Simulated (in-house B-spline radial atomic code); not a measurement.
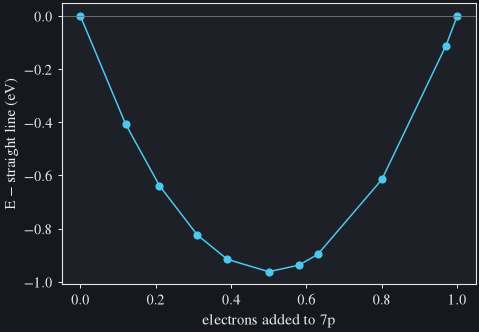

Level of theory: scalar-relativistic (spin-free one-electron X2C) r2SCAN, spin-polarised, spherical fractional occupations, Fermi nucleus, basis-set limit. Computed with an in-house B-spline radial code. The occupation of the 7p shell is varied from Lv³⁺ ([Rn] 5f14 6d10 7s2 7p1 (high spin)) to Lv²⁺ ([Rn] 5f14 6d10 7s2 7p2 (high spin)), with spherical fractional occupations. The plot shows the total energy less the straight line between the end points.

Q: What does the shape say about the method?

A: The curve is convex (below the straight line), with the largest deviation among the points computed, −0.96 eV, at 0.5. The end points differ by 24.7 eV, the energy to take the electron out. Convexity is the mark of the delocalisation error, which puts fractional charges too low; for p, d and f shells the spherical spreading of the fraction adds to it.

Cost: 11 timed runs behind this took 0.41 to 0.52 s of wall time each (median 0.41 s), on one thread (processor not recorded).
